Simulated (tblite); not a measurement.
## Geometry relaxation, with input and output: C$_{2}$H$_{14}$Si$_{4}$ (part 2 of 2)

Continued. System: C$_{2}$H$_{14}$Si$_{4}$. Method: GFN2-xTB geometry optimisation, gas phase (tblite 0.8.0). 

Geometry of the input (Å):
```
C  2.4459  -1.0734  0.3233
Si 1.8079  -0.2877  -1.2365
Si 0.5308  1.5427  -0.7397
Si -1.3964  0.9436  0.3461
C  -1.0064  0.2603  2.0343
Si -2.4564  -0.6643  -0.9123
H  2.9944  -0.3522  0.9344
H  3.1179  -1.8976  0.1016
H  1.6266  -1.4740  0.9341
H  2.9600  0.1181  -2.0677
H  1.0078  -1.2760  -2.0028
H  0.1572  2.2531  -1.9992
H  1.2897  2.4950  0.1176
H  -2.2695  2.1305  0.5045
H  -1.9239  0.0345  2.5812
H  -0.4139  -0.6539  1.9857
H  -0.4419  0.9889  2.6290
H  -2.6795  -0.1747  -2.2919
H  -1.6047  -1.8796  -0.9552
H  -3.7507  -1.0224  -0.2896
```

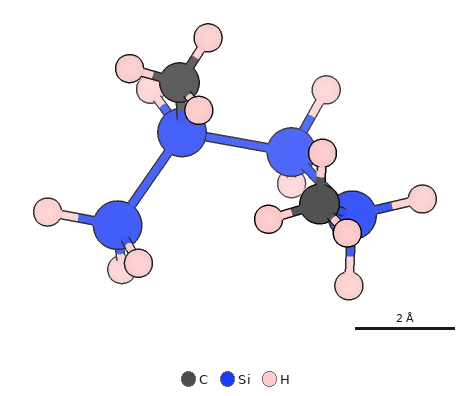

Fig. 1: The geometry at step 200 of the log (ball-and-stick view, seen at a tilt).

Trajectory as extended XYZ, continued
```
20
Properties=species:S:1:pos:R:3:forces:R:3 step=100 energy=-497.56940
C     2.5380   -1.1218    0.2901    0.0000  -0.0010   0.0030
Si    1.9937   -0.1984   -1.2795   -0.0010   0.0090  -0.0060
Si    0.5772    1.5540   -0.7312   -0.0010   0.0020   0.0020
Si   -1.4378    0.9380    0.2803    0.0030  -0.0040   0.0050
C    -1.0591    0.3042    2.0434    0.0030   0.0000   0.0030
Si   -2.6482   -0.7020   -0.8322   -0.0030  -0.0020   0.0010
H     3.0581   -0.4612    0.9781    0.0010   0.0030   0.0050
H     3.2084   -1.9434    0.0565    0.0020  -0.0040   0.0020
H     1.6857   -1.5392    0.8189   -0.0070  -0.0040   0.0010
H     3.2210    0.1855   -1.9929    0.0000   0.0010  -0.0010
H     1.3182   -1.1768   -2.1466    0.0010  -0.0050  -0.0040
H     0.2609    2.3059   -1.9576    0.0000   0.0010  -0.0010
H     1.2992    2.5477    0.0856   -0.0040  -0.0060  -0.0010
H    -2.3014    2.1206    0.4989   -0.0030   0.0030   0.0020
H    -1.9708    0.0742    2.5876    0.0040   0.0020  -0.0010
H    -0.4617   -0.6033    2.0166    0.0000   0.0030  -0.0010
H    -0.5097    1.0391    2.6250    0.0010   0.0000  -0.0020
H    -2.9082   -0.3219   -2.2230    0.0010   0.0010  -0.0020
H    -1.9165   -1.9726   -0.8797    0.0020  -0.0010  -0.0010
H    -3.9521   -1.0180   -0.2412    0.0010   0.0010  -0.0010
20
Properties=species:S:1:pos:R:3:forces:R:3 step=125 energy=-497.57011
C     2.4976   -1.1423    0.2830    0.0000  -0.0010  -0.0020
Si    2.0175   -0.1849   -1.2879   -0.0060   0.0030   0.0030
Si    0.5673    1.5439   -0.7498   -0.0060   0.0020  -0.0070
Si   -1.4332    0.9297    0.2923   -0.0080   0.0070  -0.0110
C    -1.0358    0.3174    2.0585    0.0020   0.0000  -0.0040
Si   -2.6508   -0.7070   -0.8191    0.0050   0.0060   0.0050
H     2.9318   -0.4852    1.0313    0.0030   0.0040   0.0040
H     3.2253   -1.9193    0.0694    0.0010  -0.0060   0.0000
H     1.6327   -1.6231    0.7314   -0.0080  -0.0030   0.0020
H     3.2711    0.2362   -1.9317   -0.0010  -0.0030   0.0010
H     1.4016   -1.1519   -2.2111    0.0010   0.0100   0.0030
H     0.2297    2.2716   -1.9856    0.0000   0.0000   0.0050
H     1.2818    2.5607    0.0448    0.0000  -0.0020  -0.0010
H    -2.2965    2.1142    0.5104    0.0070  -0.0090  -0.0020
H    -1.9412    0.0995    2.6177   -0.0020  -0.0030  -0.0020
H    -0.4413   -0.5918    2.0384    0.0040  -0.0050  -0.0030
H    -0.4771    1.0594    2.6217    0.0030   0.0040   0.0000
H    -2.9004   -0.3178   -2.2098    0.0010  -0.0050   0.0050
H    -1.9248   -1.9812   -0.8695   -0.0020   0.0040   0.0010
H    -3.9603   -1.0173   -0.2376    0.0050  -0.0010   0.0010
20
Properties=species:S:1:pos:R:3:forces:R:3 step=150 energy=-497.57214
C     2.3741   -1.1942    0.2786    0.0010   0.0010   0.0010
Si    2.0599   -0.1300   -1.2666    0.0060  -0.0080   0.0000
Si    0.5587    1.5727   -0.7903   -0.0110   0.0020  -0.0010
Si   -1.4201    0.9326    0.2762   -0.0050   0.0070   0.0070
C    -0.9566    0.3333    2.0309   -0.0020   0.0000  -0.0040
Si   -2.6483   -0.7345   -0.7759    0.0070   0.0080   0.0070
H     2.6758   -0.5862    1.1277   -0.0110  -0.0080  -0.0110
H     3.1614   -1.9219    0.1045   -0.0080  -0.0010  -0.0010
H     1.4829   -1.7460    0.5670    0.0080   0.0180  -0.0030
H     3.3749    0.3260   -1.7430   -0.0030  -0.0020   0.0020
H     1.5505   -1.0324   -2.3115    0.0030   0.0040   0.0000
H     0.2086    2.2608   -2.0447   -0.0010  -0.0060  -0.0040
H     1.2402    2.6301   -0.0208    0.0050   0.0010   0.0040
H    -2.2967    2.1037    0.5141    0.0110  -0.0120  -0.0060
H    -1.8385    0.0984    2.6202    0.0030   0.0010  -0.0020
H    -0.3452   -0.5641    1.9908   -0.0020   0.0020   0.0100
H    -0.3935    1.0879    2.5732   -0.0050  -0.0060   0.0030
H    -2.9191   -0.3902   -2.1741    0.0000  -0.0010   0.0000
H    -1.9266   -2.0117   -0.7971    0.0060   0.0020   0.0000
H    -3.9476   -1.0238   -0.1622   -0.0020  -0.0020  -0.0020
20
Properties=species:S:1:pos:R:3:forces:R:3 step=175 energy=-497.57459
C     2.2142   -1.2473    0.2320   -0.0020  -0.0030  -0.0010
Si    2.1210   -0.0695   -1.2578    0.0060   0.0190  -0.0060
Si    0.5532    1.5911   -0.8419    0.0280  -0.0010  -0.0100
Si   -1.3833    0.9361    0.2893   -0.0070  -0.0040   0.0080
C    -0.8975    0.3526    2.0436   -0.0030   0.0060  -0.0040
Si   -2.6072   -0.7623   -0.7167   -0.0050  -0.0010   0.0090
H     2.3744   -0.7018    1.1583    0.0050  -0.0110   0.0020
H     3.0262   -1.9611    0.1306   -0.0010   0.0010  -0.0110
H     1.2944   -1.8166    0.3378   -0.0030  -0.0010   0.0080
H     3.4872    0.4182   -1.5071   -0.0150  -0.0020   0.0090
H     1.7760   -0.8830   -2.4335    0.0000  -0.0020   0.0020
H     0.1526    2.1895   -2.1272   -0.0040   0.0020   0.0050
H     1.2080    2.7165   -0.1482   -0.0060  -0.0070  -0.0030
H    -2.2633    2.1033    0.5305   -0.0020  -0.0110  -0.0060
H    -1.7765    0.1113    2.6350    0.0130   0.0030   0.0050
H    -0.2771   -0.5388    2.0070   -0.0080   0.0100   0.0060
H    -0.3420    1.1159    2.5816   -0.0040  -0.0040  -0.0030
H    -2.8948   -0.4554   -2.1201    0.0050  -0.0030  -0.0010
H    -1.8729   -2.0331   -0.7106    0.0080   0.0050  -0.0080
H    -3.8976   -1.0548   -0.0857   -0.0020   0.0040  -0.0010
20
Properties=species:S:1:pos:R:3:forces:R:3 step=200 energy=-497.57764
C     2.1081   -1.3123    0.1671    0.0040  -0.0090  -0.0080
Si    2.1639   -0.0203   -1.2279    0.0180   0.0050   0.0010
Si    0.5500    1.6070   -0.8649    0.0040   0.0160   0.0160
Si   -1.3662    0.9361    0.2921   -0.0090  -0.0020  -0.0010
C    -0.8727    0.4025    2.0600    0.0020   0.0060   0.0030
Si   -2.5651   -0.8004   -0.6768   -0.0090  -0.0130   0.0090
H     2.2927   -0.8596    1.1378   -0.0040   0.0050  -0.0070
H     2.8583   -2.0842    0.0227   -0.0020   0.0040  -0.0030
H     1.1400   -1.8051    0.2106    0.0010  -0.0030  -0.0040
H     3.5418    0.4955   -1.2756   -0.0110  -0.0120  -0.0020
H     1.9709   -0.7464   -2.4929   -0.0050   0.0120   0.0120
H     0.1140    2.1555   -2.1611    0.0110  -0.0070  -0.0040
H     1.1724    2.7756   -0.2133   -0.0070  -0.0180  -0.0050
H    -2.2741    2.0877    0.4998    0.0020  -0.0010   0.0080
H    -1.7472    0.1691    2.6607   -0.0020   0.0050   0.0000
H    -0.2446   -0.4838    2.0476   -0.0040   0.0000  -0.0060
H    -0.3224    1.1834    2.5770    0.0000   0.0130  -0.0010
H    -2.8742   -0.5294   -2.0829    0.0110   0.0030  -0.0010
H    -1.8072   -2.0574   -0.6558    0.0040   0.0020  -0.0070
H    -3.8436   -1.1027   -0.0272   -0.0030  -0.0040   0.0000
20
Properties=species:S:1:pos:R:3:forces:R:3 step=225 energy=-497.57983
C     2.0112   -1.3849    0.0849   -0.0080   0.0050  -0.0030
Si    2.1891    0.0153   -1.1899    0.0130   0.0060  -0.0020
Si    0.5421    1.6188   -0.8676    0.0000   0.0030  -0.0020
Si   -1.3630    0.9413    0.3042   -0.0100  -0.0020   0.0040
C    -0.8508    0.4791    2.0865   -0.0060  -0.0080   0.0010
Si   -2.5125   -0.8441   -0.6360   -0.0020  -0.0030   0.0000
H     2.1587   -1.0194    1.0977   -0.0060   0.0010  -0.0020
H     2.7427   -2.1687   -0.0849    0.0150  -0.0060  -0.0030
H     1.0272   -1.8445    0.0387   -0.0070   0.0030  -0.0040
H     3.5684    0.5152   -1.0704   -0.0140   0.0030  -0.0050
H     2.1088   -0.5975   -2.5246    0.0020  -0.0070   0.0100
H     0.1027    2.1104   -2.1855    0.0000  -0.0010   0.0000
H     1.1304    2.8241   -0.2567    0.0120  -0.0020   0.0080
H    -2.3039    2.0712    0.4810    0.0060   0.0070   0.0010
H    -1.7182    0.2661    2.7045   -0.0090   0.0040   0.0040
H    -0.2226   -0.4070    2.0992    0.0110   0.0030   0.0030
H    -0.2977    1.2806    2.5684   -0.0030  -0.0020  -0.0120
H    -2.8164   -0.5809   -2.0450    0.0020  -0.0100   0.0000
H    -1.7153   -2.0769   -0.6105   -0.0030   0.0030  -0.0020
H    -3.7861   -1.1875    0.0030    0.0070   0.0030   0.0040
20
Properties=species:S:1:pos:R:3:forces:R:3 step=250 energy=-497.58096
C     1.9815   -1.4138    0.0366   -0.0080   0.0040  -0.0010
Si    2.2051    0.0288   -1.1824   -0.0070   0.0010  -0.0010
Si    0.5477    1.6229   -0.8636    0.0170  -0.0030  -0.0130
Si   -1.3645    0.9453    0.2959    0.0050  -0.0010   0.0010
C    -0.8576    0.5110    2.0866    0.0000   0.0030   0.0010
Si   -2.5018   -0.8666   -0.6068   -0.0040  -0.0080  -0.0020
H     2.0681   -1.0786    1.0669    0.0000  -0.0080  -0.0060
H     2.7320   -2.1834   -0.1177    0.0040   0.0070   0.0010
H     1.0074   -1.8826   -0.0782   -0.0020   0.0030   0.0040
H     3.5741    0.5341   -0.9937   -0.0020  -0.0030  -0.0050
H     2.1783   -0.5453   -2.5358    0.0050   0.0000   0.0010
H     0.1219    2.1317   -2.1797    0.0000  -0.0040   0.0070
H     1.1424    2.8161   -0.2347   -0.0020   0.0060   0.0060
H    -2.3036    2.0793    0.4521   -0.0070   0.0010  -0.0010
H    -1.7265    0.3028    2.7045    0.0060  -0.0030   0.0020
H    -0.2211   -0.3691    2.1153   -0.0060  -0.0010   0.0020
H    -0.3115    1.3244    2.5563   -0.0040   0.0030   0.0010
H    -2.8194   -0.6492   -2.0203    0.0040   0.0040  -0.0030
H    -1.6918   -2.0900   -0.5558    0.0010  -0.0020   0.0000
H    -3.7660   -1.2072    0.0515   -0.0010   0.0020   0.0050
20
Properties=species:S:1:pos:R:3:forces:R:3 step=275 energy=-497.58122
C     1.9651   -1.4285    0.0073   -0.0020   0.0000  -0.0010
Si    2.2140    0.0342   -1.1820   -0.0040   0.0010   0.0000
Si    0.5544    1.6242   -0.8592    0.0000  -0.0020  -0.0010
Si   -1.3604    0.9429    0.2959    0.0020   0.0000   0.0010
C    -0.8647    0.5338    2.0956   -0.0010   0.0000   0.0000
Si   -2.4883   -0.8822   -0.5926   -0.0010   0.0000   0.0000
H     2.0313   -1.1122    1.0448    0.0020   0.0000   0.0000
H     2.7189   -2.1951   -0.1455    0.0000   0.0010   0.0010
H     0.9933   -1.8943   -0.1344   -0.0020  -0.0010   0.0010
H     3.5804    0.5327   -0.9614    0.0010   0.0010   0.0000
H     2.2135   -0.5160   -2.5455   -0.0010   0.0000  -0.0010
H     0.1278    2.1364   -2.1734    0.0010   0.0010   0.0020
H     1.1428    2.8165   -0.2221    0.0020   0.0020   0.0000
H    -2.3103    2.0712    0.4320    0.0000   0.0000  -0.0010
H    -1.7370    0.3298    2.7101    0.0010  -0.0010   0.0010
H    -0.2258   -0.3438    2.1403    0.0010   0.0020   0.0010
H    -0.3257    1.3555    2.5588   -0.0010  -0.0010   0.0000
H    -2.8049   -0.6718   -2.0074    0.0000  -0.0020  -0.0010
H    -1.6785   -2.1055   -0.5352    0.0000   0.0010   0.0020
H    -3.7512   -1.2174    0.0709    0.0000  -0.0010  -0.0020
```

Key numbers

| quantity | value |
| --- | --- |
| outcome | converged |
| total energy | −497.5812 eV |
| wall time | 2.6 s |
| peak memory | 0.19 GiB |

Hardware: one thread of Arm Neoverse V1. The host was shared with other jobs.
